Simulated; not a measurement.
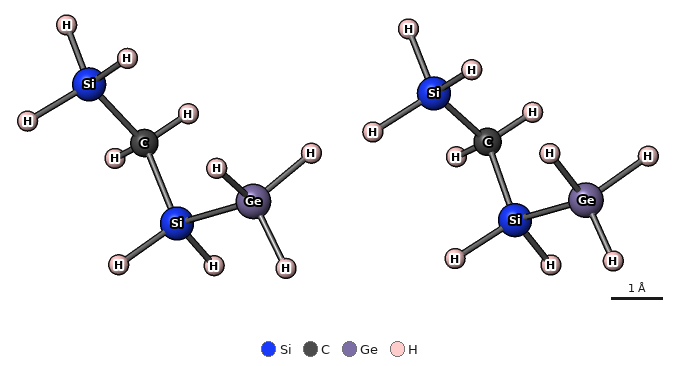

Two geometries of CH₁₀GeSi₂, drawn at one scale. One is the start of a relaxation, the other its converged end. The picture is a ball-and-stick view, seen from a free direction.

Computed with RKS B3LYP/def2-SVP. (no spin polarisation; force threshold 0.015 eV/Å; at most 40 steps)

Which geometry has the lower energy?

The left one is the relaxed one. The run was meant to prepare an end point of a later path (torsion) calculation, from a guessed geometry; whether the relaxed structure still is that end point isn't judged here. The atom that moves furthest after the best rigid fit is an H atom (0.38 Å). By element the largest moves are H 0.38 Å, Si 0.23 Å, Ge 0.14 Å, C 0.09 Å. Near-neighbour distances that change, for instance: Ge–Si 2.264 → 2.403 Å, Ge–H 1.457 → 1.545 Å, C–Si 1.824 → 1.892 Å, Ge–H 1.604 → 1.547 Å. Among the angles between lasting bonds that change: Si–C–Si 108.1° → 117.7°, Si–Ge–H 114.7° → 110.3°, Si–C–H 112.2° → 108.4°. Over 12 geometry steps the energy falls by 42.1 kJ/mol. Largest force component: 2.6 eV/Å at the start, 0.0075 eV/Å at the end. The forces were under the threshold at step 7 (counted from 0), but the run went on from there.

The B3LYP/def2-SVP relaxation behind this (14 atoms in its input) needed 70 s (wall time) on 2 threads of Intel Xeon Platinum 8259CL (Skylake/Cascade Lake), with a peak memory of 0.37 GiB. Launch command: `dft run input.yaml --threads 2 --pin off --max-ram 3072MiB --backend cpu --events-out ev --progress --plain --runs-dir out`. The host was shared, and the program was a development build.
